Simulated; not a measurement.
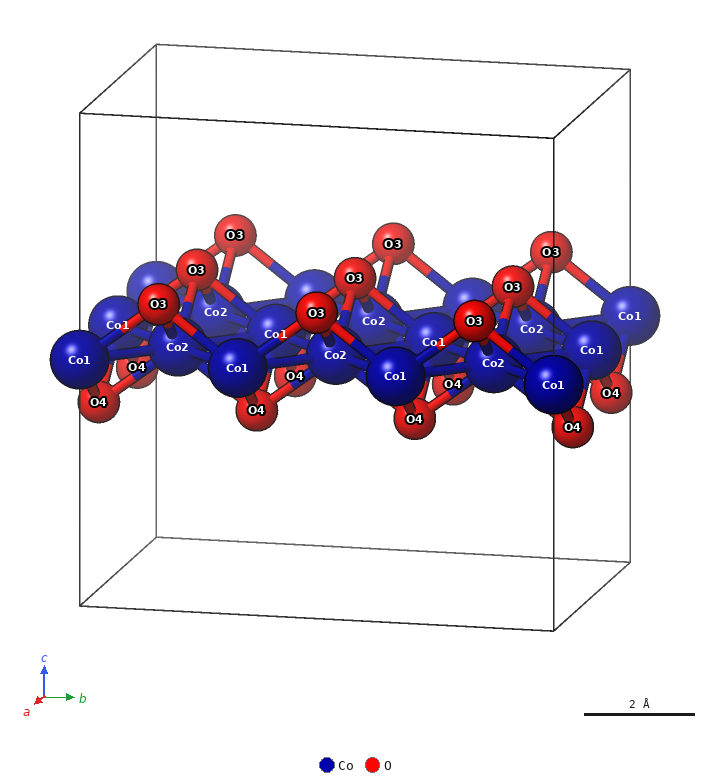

**Figure 1.** The structure as given in the input (ball-and-stick view of the 2 × 3 repeat of the cell, with the vacuum cut short, seen slightly off an axis; atoms are numbered from 1 in the order of the input).

# CoO: geometry relaxation (part 1 of 3)

CoO (slab, 4 atoms in the cell), computed with DFT PBE+D3(BJ), scalar-relativistic, plane waves, PAW, spin-polarised.

It belongs to a series of runs on one base structure; here: sheet relaxed with its cell in the plane. Figures and captions count atoms from 1; the log counts them from 0 in places.

The input:
```yaml
crystal:
  lattice:
    - [2.9712, 0.0, 0.0]
    - [0.0, 2.9712, 0.0]
    - [0.0, 0.0, 19.2284001917]
  atoms:
    - { symbol: Co, position: [0.0, 0.0, 0.5], spin: 3.0 }
    - { symbol: Co, position: [0.5, 0.5, 0.5], spin: 3.0 }
    - { symbol: O, position: [0.0, 0.5, 0.5579455433] }
    - { symbol: O, position: [0.5, 0.0, 0.4420544567] }
basis:
  ecutwfc: 420.0
  fft_grid_basis: typed
kpoints:
  mp_grid: { grid: [11, 11, 1] }
hamiltonian:
  xc: pbe
  dispersion: d3bj
  pseudopotentials: { kind: paw }
scf:
  occupations: { method: gaussian, width: 0.05 }
output:
  forces: true
  eigenvalues: true
  populations: true
  stress: true
efield:
  axis: 3
  dipole_correction: true
  ramp_width: 0.04
magnetization:
  spin_polarized: true
relax:
  adjacent_minimum: "off"
  f_tol: 0.02
  max_steps: 60
  cell: { fix: [c, alpha, beta], stress_tol: 0.05 }
```

Hardware: 4 threads of AMD EPYC (Zen 3), 32 GiB of memory available, shared host.

Launched with:
```bash
dft run input.yaml --threads 4 --pin off --max-ram 8847MiB --backend cpu --events-out ev --progress --plain --runs-dir out
```

What the program printed:
```
Engine: dft, x86_64-unknown-linux-gnu
Pseudopotentials: kind: paw
Pseudopotential: Co, paw, valence charge 17, recommended cutoff 420 eV (normal), Co.paw
Pseudopotential: O, paw, valence charge 6, recommended cutoff 420 eV (normal), O.paw
Functional definition: PBE
  parameter kappa = 0.804
  parameter beta = 0.06672455060314922
  exchange = pbe_x(kappa = kappa, mu = beta*pi^2/3)
  correlation = pbe_c(beta = beta)
Crystal: 4 atoms, lattice volume = 169.749 Å³
Basis set: ecut = 420 eV, 3205 PW (Γ), exchange–correlation on 40×40×270 points (8 copies of the dense FFT grid, shifted against one another)
Bands: 32, of which v1, the nominal top of the filled ones, is band 23 counted from 1 (22 counted from 0)
Symmetry: 8 space group operations
k-points: 21 of 121
Non-local potential: Co, projectors of the file, l = 0: 3, l = 1: 2, l = 2: 3, l = 3: 1
Non-local potential: O, projectors of the file, l = 0: 2, l = 1: 2, l = 2: 1
PAW form: soft (Blöchl's): semilocal exchange-correlation on the pseudo side does not see the compensation charge
PAW one-centre angular grid: Co, 590 points (default); XC on 64 Gauss nodes
PAW one-centre angular grid: O, 110 points (default); XC on 64 Gauss nodes
Initial density: superposition of atomic densities (neutral atoms: chi_scale 0, normalization atom)
Starting moments: Σ|m| = 6 μB on 2 of 4 sites
Initial wavefunctions: pseudopotential atomic-orbital guess
Functional: x = pbe(κ = 0.804, μ = 0.2195149727645171), c = pbe(β = 0.06672455060314922)
SCF iter   1: F=—  HF=-11380.606806 eV  |F-HF|=—  |Δ(HF+E_count)|=         —  Δρ=4.91e-2 (↑4.71e-2 ↓4.91e-2)  dr2=1.24e1  dr2_m=5.28e-1  M=6.060 μB ∫|m|=6.111 μB  β_m=1.00  ethr=3.10e-3  p=0.000 e·Å  D=2.56e-13 V/Å  ΔV_dip=-0.00 eV  dr2_dipole=4.96e-9  V_vac-E_F(+/−)=6.57/6.57 eV  ⟨swp⟩=10.8  Hψ=8029  notcnv=0  defer=3
Mixer restart at iter 1: flushing history
efield: sawtooth ramp at fractional position 0.9800 (placed from the atoms, in the widest stretch of the axis that holds none; the zero of the levels goes with the place), width 0.0400; the density the first Hamiltonian is built on has a dipole p = 0.000 e·Å; the dipole correction subtracts the counter field D = 2.56e-13 V/Å, which shifts the + side's vacuum level by -0.00 eV against the − side's; the planar-averaged density in the ramp window peaks in size at 1.2e-5 e/Å³
preconditioner: auto → Resta (q_TF=auto, 2.195 Å⁻¹)  ε∞=2.4  [insulator: Δε(μ)=0.069 eV  Ē_g=13.155 eV  σ=0.050 eV  W_gap=0.66  n_scr=24 (ndim 8)  ℏωp=15.6 eV  f_vac=0.744  D(μ)=1.69/eV (n_scr^D=8)  ε∞_Penn≈2.4  vacuum switching on, ρ_ref=1.3e-2 e/Å³]
spin=Collinear: Resta preconditioning applied to the charge; magnetization (m = ρ↑ − ρ↓) channel mixes plain (no charge-response kernel on spin).
SCF iter   2: F=—  HF=-11376.940079 eV  |F-HF|=—  |Δ(HF+E_count)|=    3.67e0  Δρ=1.81e-2 (↑1.41e-2 ↓1.81e-2)  dr2=8.24e-1  dr2_m=1.15e-1  M=5.913 μB ∫|m|=5.981 μB  β_m=1.00  ethr=3.10e-3  p=0.000 e·Å  D=1.43e-5 V/Å  ΔV_dip=-0.00 eV  dr2_dipole=1.92e-9  V_vac-E_F(+/−)=7.46/7.46 eV  ⟨swp⟩=3.9  Hψ=3435  notcnv=0  defer=154  κ⁻¹=1.0e0(r=1)
preconditioner: auto → LDOS  [metal: Δε(μ)=0.035 eV  Ē_g=12.641 eV  σ=0.050 eV  W_gap=0.37  n_scr=24 (ndim 8)  ℏωp=15.6 eV  f_vac=0.748  D(μ)=2.90/eV (n_scr^D=10)]
spin=Collinear: LDOS preconditioning applied to the charge; magnetization (m = ρ↑ − ρ↓) channel mixes plain (no charge-response kernel on spin).
SCF iter   3: F=—  HF=-11378.732468 eV  |F-HF|=—  |Δ(HF+E_count)|=    1.79e0  Δρ=8.83e-3 (↑8.83e-3 ↓8.72e-3)  dr2=2.81e-1  dr2_m=3.30e-2  M=5.809 μB ∫|m|=5.891 μB  β_m=1.00  ethr=1.79e-3  p=0.000 e·Å  D=6.79e-6 V/Å  ΔV_dip=-0.00 eV  dr2_dipole=5.62e-10  V_vac-E_F(+/−)=6.87/6.87 eV  ⟨swp⟩=3.4  Hψ=2784  notcnv=0  defer=152  κ⁻¹=2.3e-2(r=2)
SCF iter   4: F=—  HF=-11380.984310 eV  |F-HF|=—  |Δ(HF+E_count)|=         —  Δρ=8.70e-2 (↑8.70e-2 ↓6.83e-2)  dr2=4.05e-1  dr2_m=9.27e0  M=2.729 μB ∫|m|=2.876 μB  β_m=1.00  ethr=6.11e-4  p=0.000 e·Å  D=3.65e-6 V/Å  ΔV_dip=-0.00 eV  dr2_dipole=1.10e-10  V_vac-E_F(+/−)=4.72/4.72 eV  ⟨swp⟩=3.5  Hψ=2906  notcnv=0  defer=152  κ⁻¹=2.3e-2(r=2)
SCF iter   5: F=—  HF=-11382.026613 eV  |F-HF|=—  |Δ(HF+E_count)|=    1.04e0  Δρ=3.74e-2 (↑3.74e-2 ↓1.72e-2)  dr2=7.38e-1  dr2_m=1.11e0  M=2.024 μB ∫|m|=2.115 μB  β_m=1.00  ethr=1.09e-4  p=0.000 e·Å  D=7.65e-6 V/Å  ΔV_dip=-0.00 eV  dr2_dipole=5.21e-10  V_vac-E_F(+/−)=4.22/4.22 eV  ⟨swp⟩=4.1  Hψ=4067  notcnv=0  defer=148  κ⁻¹=2.3e-2(r=2)
SCF iter   6: F=—  HF=-11381.648228 eV  |F-HF|=—  |Δ(HF+E_count)|=   3.78e-1  Δρ=1.82e-2 (↑1.56e-2 ↓1.82e-2)  dr2=7.13e-2  dr2_m=4.17e-1  M=1.555 μB ∫|m|=1.635 μB  β_m=1.00  ethr=1.09e-4  p=0.000 e·Å  D=1.02e-5 V/Å  ΔV_dip=-0.00 eV  dr2_dipole=5.86e-10  V_vac-E_F(+/−)=4.74/4.74 eV  ⟨swp⟩=3.3  Hψ=3451  notcnv=0  defer=151  κ⁻¹=1.2e-2(r=3)
SCF iter   7: F=—  HF=-11381.684708 eV  |F-HF|=—  |Δ(HF+E_count)|=   3.65e-2  Δρ=4.16e-3 (↑4.16e-3 ↓2.92e-3)  dr2=3.78e-2  dr2_m=5.02e-3  M=0.946 μB ∫|m|=1.025 μB  β_m=1.00  ethr=1.09e-4  p=0.000 e·Å  D=6.39e-6 V/Å  ΔV_dip=-0.00 eV  dr2_dipole=7.58e-11  V_vac-E_F(+/−)=4.70/4.70 eV  ⟨swp⟩=3.0  Hψ=3055  notcnv=0  defer=151  κ⁻¹=1.0e-3(r=4)
SCF iter   8: F=—  HF=-11381.749193 eV  |F-HF|=—  |Δ(HF+E_count)|=   6.45e-2  Δρ=1.79e-3 (↑1.79e-3 ↓1.56e-3)  dr2=6.37e-3  dr2_m=8.45e-4  M=0.863 μB ∫|m|=0.921 μB  β_m=1.00  ethr=8.21e-5  p=0.000 e·Å  D=6.12e-6 V/Å  ΔV_dip=-0.00 eV  dr2_dipole=6.57e-11  V_vac-E_F(+/−)=4.87/4.87 eV  ⟨swp⟩=2.9  Hψ=2897  notcnv=0  defer=150  κ⁻¹=2.0e-4(r=5)
SCF iter   9: F=—  HF=-11381.867615 eV  |F-HF|=—  |Δ(HF+E_count)|=   1.18e-1  Δρ=1.58e-3 (↑9.59e-4 ↓1.58e-3)  dr2=2.43e-3  dr2_m=1.74e-3  M=0.840 μB ∫|m|=0.873 μB  β_m=1.00  ethr=1.38e-5  p=0.000 e·Å  D=3.89e-6 V/Å  ΔV_dip=-0.00 eV  dr2_dipole=2.88e-11  V_vac-E_F(+/−)=4.98/4.98 eV  ⟨swp⟩=2.4  Hψ=2669  notcnv=0  defer=150  κ⁻¹=3.5e-5(r=6)
SCF iter  10: F=—  HF=-11381.904968 eV  |F-HF|=—  |Δ(HF+E_count)|=   3.74e-2  Δρ=1.94e-3 (↑1.91e-3 ↓1.94e-3)  dr2=5.90e-4  dr2_m=5.58e-3  M=0.849 μB ∫|m|=0.874 μB  β_m=1.00  ethr=5.27e-6  p=0.000 e·Å  D=2.18e-6 V/Å  ΔV_dip=-0.00 eV  dr2_dipole=1.59e-11  V_vac-E_F(+/−)=5.08/5.08 eV  ⟨swp⟩=2.6  Hψ=2796  notcnv=0  defer=150  κ⁻¹=2.8e-5(r=7)
SCF iter  11: F=—  HF=-11381.907714 eV  |F-HF|=—  |Δ(HF+E_count)|=   2.75e-3  Δρ=6.77e-4 (↑6.77e-4 ↓6.14e-4)  dr2=8.77e-5  dr2_m=6.00e-4  M=0.810 μB ∫|m|=0.828 μB  β_m=1.00  ethr=1.28e-6  p=0.000 e·Å  D=9.46e-7 V/Å  ΔV_dip=-0.00 eV  dr2_dipole=2.94e-12  V_vac-E_F(+/−)=5.13/5.13 eV  ⟨swp⟩=3.2  Hψ=3117  notcnv=0  defer=150  κ⁻¹=1.7e-6(r=8)
SCF iter  12: F=—  HF=-11381.907462 eV  |F-HF|=—  |Δ(HF+E_count)|=   2.52e-4  Δρ=1.23e-4 (↑6.33e-5 ↓1.23e-4)  dr2=3.53e-5  dr2_m=3.00e-6  M=0.818 μB ∫|m|=0.837 μB  β_m=1.00  ethr=1.91e-7  p=0.000 e·Å  D=2.40e-7 V/Å  ΔV_dip=-0.00 eV  dr2_dipole=4.90e-13  V_vac-E_F(+/−)=5.14/5.14 eV  ⟨swp⟩=2.2  Hψ=2277  notcnv=0  defer=152  κ⁻¹=9.9e-6(r=8)
SCF iter  13: F=—  HF=-11381.907548 eV  |F-HF|=—  |Δ(HF+E_count)|=   8.57e-5  Δρ=1.11e-4 (↑7.33e-5 ↓1.11e-4)  dr2=5.83e-6  dr2_m=1.24e-5  M=0.820 μB ∫|m|=0.840 μB  β_m=1.00  ethr=7.66e-8  p=-0.000 e·Å  D=-1.44e-8 V/Å  ΔV_dip=0.00 eV  dr2_dipole=1.36e-14  V_vac-E_F(+/−)=5.14/5.14 eV  ⟨swp⟩=2.0  Hψ=2429  notcnv=0  defer=152  κ⁻¹=1.5e-6(r=8)
SCF iter  14: F=—  HF=-11381.907554 eV  |F-HF|=—  |Δ(HF+E_count)|=   5.87e-6  Δρ=7.97e-5 (↑7.44e-5 ↓7.97e-5)  dr2=5.71e-7  dr2_m=9.00e-6  M=0.820 μB ∫|m|=0.840 μB  β_m=1.00  ethr=1.27e-8  p=-0.000 e·Å  D=-4.71e-8 V/Å  ΔV_dip=0.00 eV  dr2_dipole=1.06e-16  V_vac-E_F(+/−)=5.14/5.14 eV  ⟨swp⟩=2.0  Hψ=2208  notcnv=0  defer=152  κ⁻¹=1.9e-7(r=8)
SCF iter  15: F=—  HF=-11381.907559 eV  |F-HF|=—  |Δ(HF+E_count)|=   5.49e-6  Δρ=2.59e-5 (↑2.18e-5 ↓2.59e-5)  dr2=1.20e-7  dr2_m=8.35e-7  M=0.819 μB ∫|m|=0.838 μB  β_m=1.00  ethr=1.24e-9  p=-0.000 e·Å  D=-2.89e-8 V/Å  ΔV_dip=0.00 eV  dr2_dipole=2.80e-15  V_vac-E_F(+/−)=5.13/5.13 eV  ⟨swp⟩=3.6  Hψ=2861  notcnv=0  defer=151  κ⁻¹=1.1e-6(r=8)
SCF iter  16: F=—  HF=-11381.907562 eV  |F-HF|=—  |Δ(HF+E_count)|=   2.72e-6  Δρ=5.43e-6 (↑5.43e-6 ↓4.97e-6)  dr2=6.49e-9  dr2_m=3.43e-8  M=0.818 μB ∫|m|=0.838 μB  β_m=1.00  ethr=2.61e-10  p=-0.000 e·Å  D=-1.16e-8 V/Å  ΔV_dip=0.00 eV  dr2_dipole=1.78e-15  V_vac-E_F(+/−)=5.13/5.13 eV  ⟨swp⟩=2.9  Hψ=2562  notcnv=0  defer=152  κ⁻¹=1.6e-7(r=8)
SCF iter  17: F=—  HF=-11381.907562 eV  |F-HF|=—  |Δ(HF+E_count)|=   2.64e-7  Δρ=1.35e-6 (↑1.22e-6 ↓1.35e-6)  dr2=1.86e-9  dr2_m=6.42e-10  M=0.818 μB ∫|m|=0.837 μB  β_m=1.00  ethr=1.41e-11  p=-0.000 e·Å  D=-4.31e-9 V/Å  ΔV_dip=0.00 eV  dr2_dipole=4.96e-16  V_vac-E_F(+/−)=5.13/5.13 eV  ⟨swp⟩=3.0  Hψ=2873  notcnv=0  defer=152  κ⁻¹=3.3e-8(r=8)
SCF iter  18: F=-11381.907562 eV  HF=-11381.907562 eV  |F-HF|=5.33e-8  |Δ(HF+E_count)|=   5.52e-8  Δρ=4.10e-7 (↑4.10e-7 ↓3.43e-7)  dr2=1.19e-10  dr2_m=1.13e-10  M=0.818 μB ∫|m|=0.837 μB  ethr=4.05e-12  p=-0.000 e·Å  D=-6.01e-10 V/Å  ΔV_dip=0.00 eV  dr2_dipole=4.42e-18  V_vac-E_F(+/−)=5.13/5.13 eV  ⟨swp⟩=11.2  Hψ=7121  notcnv=0
SCF 1 converged in 18 iterations: F = -11381.907562 eV  dr2 = 1.19e-10
  greatest PAW one-centre occupation: 1.002 electrons in one spin orbital (limit 2), on the Co atom at site 0 (counted from 0), in its partial waves of l = 1
relax step   1: F+E_penalty+E_count = -11381.90756233 eV  Δ(F+E_penalty+E_count) = +0.000e0 eV  max|allowed force component| = 1.464e0 eV/Å  Δτ_max = 0.0000 Å  P = +11.883 GPa  Ω = 169.749 Å³  fix = [c, alpha, beta]  reactions: c +3.065 GPa  (18 SCF iters, dr2 threshold 1.00e-7 eV, accepted)
Crystal: 4 atoms, lattice volume = 186.127 Å³
Basis set: ecut = 420 eV, 3673 PW (Γ), exchange–correlation on 40×40×270 points (8 copies of the dense FFT grid, shifted against one another)
Initial density: handed on by an earlier stage of this run
Starting moments: Σ|m| = 6 μB on 2 of 4 sites; this step starts from the density that it was given
Initial wavefunctions: those handed on with the density
iter 1 solved again at ethr=2.44e-4 eV; its pass at ethr=3.10e-3 eV (dr2=1.12e-1 eV) is discarded
```

Timing: the run behind this (4 atoms in its input) took 4.1 min on 4 threads of AMD EPYC 7R43 (Zen 3). The machine was shared, and the program was a development build.
